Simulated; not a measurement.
ZnNi2O5

Input

```
crystal:
  lattice:
    - [1.7704718801, -5.0102803252, 0.0]
    - [1.7704718801, 5.0102803252, 0.0]
    - [0.0, 0.0, 11.1765692403]
  atoms:
    - { symbol: Zn, position: [0.9230680367, 0.0769319633, 0.75] }
    - { symbol: Zn, position: [0.0769319633, 0.9230680367, 0.25] }
    - { symbol: Ni, position: [0.2261933366, 0.7738066634, 0.5987980232], spin: 0.71 }
    - { symbol: Ni, position: [0.2261933366, 0.7738066634, 0.9012019768], spin: 0.71 }
    - { symbol: Ni, position: [0.7738066634, 0.2261933366, 0.4012019768], spin: 0.71 }
    - { symbol: Ni, position: [0.7738066634, 0.2261933366, 0.0987980232], spin: 0.71 }
    - { symbol: O, position: [0.0534575324, 0.9465424676, 0.6250128454], spin: 0.61 }
    - { symbol: O, position: [0.0534575324, 0.9465424676, 0.8749871546], spin: 0.61 }
    - { symbol: O, position: [0.9465424676, 0.0534575324, 0.3749871546], spin: 0.61 }
    - { symbol: O, position: [0.9465424676, 0.0534575324, 0.1250128454], spin: 0.61 }
    - { symbol: O, position: [0.3130674219, 0.6869325781, 0.75] }
    - { symbol: O, position: [0.2208371669, 0.7791628331, 0.073663321] }
    - { symbol: O, position: [0.2208371669, 0.7791628331, 0.426336679] }
    - { symbol: O, position: [0.6869325781, 0.3130674219, 0.25] }
    - { symbol: O, position: [0.7791628331, 0.2208371669, 0.573663321] }
    - { symbol: O, position: [0.7791628331, 0.2208371669, 0.926336679] }
basis:
  ecutwfc: 420
kpoints:
  mp_grid: { grid: [10, 10, 4] }
hamiltonian:
  xc: pbe
scf:
  occupations: { method: gaussian, width: 0.1 }
output:
  forces: true
  stress: true
  eigenvalues: true
  populations: true
  write_density: true
  write_potential: true
  elf: true
  volumetric_format: npy
magnetization:
  spin_polarized: true
relax:
  adjacent_minimum: "off"
  f_tol: 0.01
  max_steps: 80
  cell: { stress_tol: 0.05 }
```

Launched as:

```sh
dft run input.yaml --threads 1 --pin off --max-ram 2560MiB --backend cpu --events-out ev --progress --plain --runs-dir out
```

Below, planes, directions and counts refer to the conventional cell (a = 3.54 Å, b = 10.02 Å, c = 11.18 Å, α = 90.00°, β = 90.00°, γ = 90.00°).

Space group Cmcm; a generated structure, not necessarily the stable one; the SCF solution may not be the lowest one; the program warned that another magnetic order may lie lower; spin-polarised.

Level of theory: DFT PBE, scalar-relativistic, plane waves, PAW.

The density is the valence pseudo-density of a PAW calculation; it isn't the true density close to the nuclei.

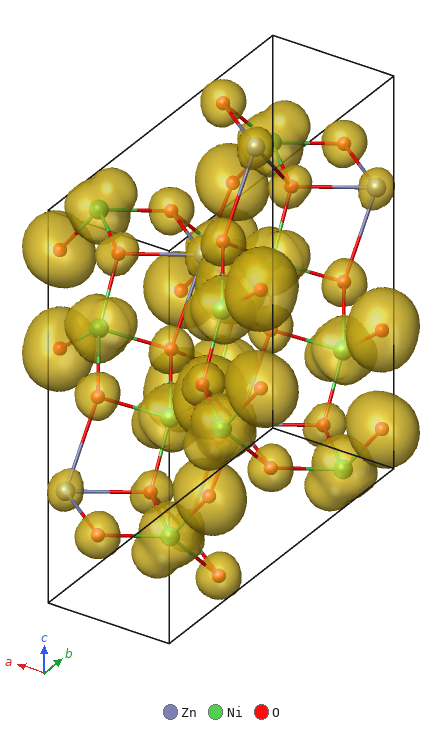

Figure 1. Isosurfaces of the spin density (up minus down) at +0.03 (yellow) and −0.03 e/Å³ (cyan), seen at an oblique angle. Sticks mark near contacts.

Which atoms carry the moments, and with what signs?

Answer. The largest spin moments sit on Ni: +0.7 μB (×8); O: +0.6 μB (×8) in one cell of 32 atoms, with smaller moments on other sites: Zn (up to +0.05 μB) and O (up to +0.07 μB): parallel moments (a ferromagnetic arrangement) in this solution. The cell of the calculation (16 atoms) carries 6.1 μB of net spin moment. Only one sign reaches the isovalue.

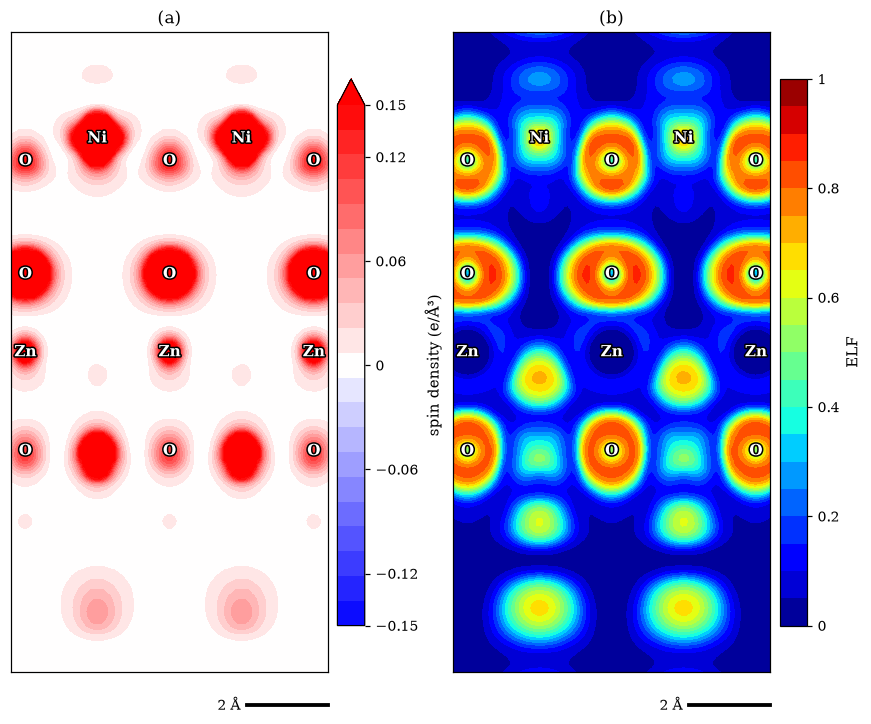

Figure 2. (a) spin density; (b) ELF on the (011) plane of the conventional cell.

Interpret the plot.

Answer. The section cuts through Zn, Ni and O sites.
Atoms just off the plane (Ni, 0.3 Å away and O, 0.8 Å away) can leave unmarked features too.
Zn–O (1.92 Å): the ELF peaks at about 0.80 in the valence shell of O, 0.6 Å from its nucleus, and is about 0.25 at the midpoint; no localised pair shows between them.
Ni–O (1.87 Å): the ELF peaks at about 0.80 in the valence shell of O, 0.6 Å from its nucleus, and is about 0.25 at the midpoint; no shared electron pair shows on this line.
The features right at Ni lie inside the PAW spheres, where the map follows smoothed inner orbitals and isn't to be read closely.

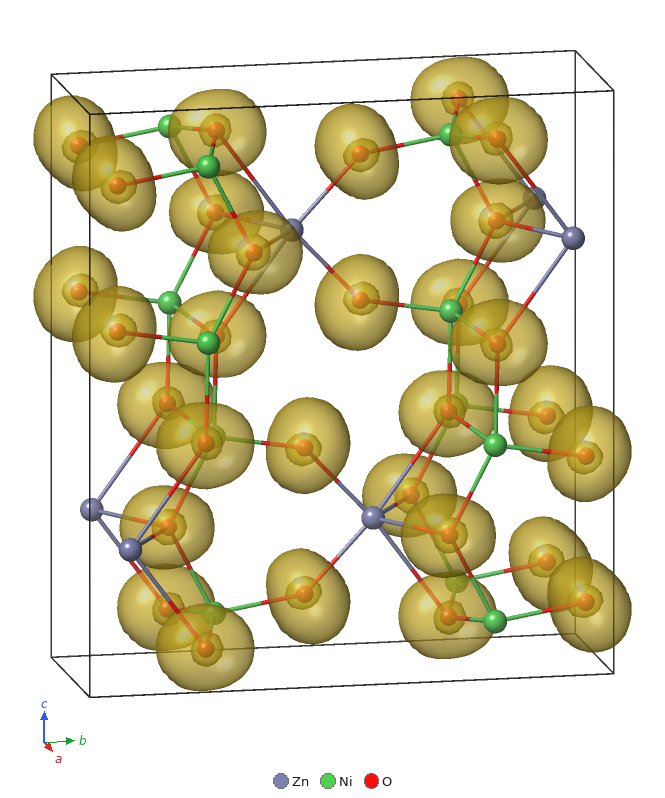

Figure 3. Isosurface of the electron localisation function at 0.65 (yellow), seen slightly off an axis. Core shells and regions of very low density are left out. Sticks mark near contacts.

Where are the electrons localised?

Answer. The ELF exceeds this value in 20 regions wrapped around O (the valence shell of each), counted in one cell of 32 atoms. Regions shared between cells count once. Along the contacts the grid gives the following. Ni–O (1.76 Å): the ELF peaks at about 0.80 in the valence shell of O, 0.5 Å from its nucleus, and is about 0.30 at the midpoint: no localised pair shows between them.

Time and hardware: the PBE cell relaxation behind this (16 atoms in its input) took 13 min on one thread of Intel Xeon 6975P-C (Granite Rapids), with a peak memory of 2.2 GiB. The host was shared with other jobs. The program was a development build.
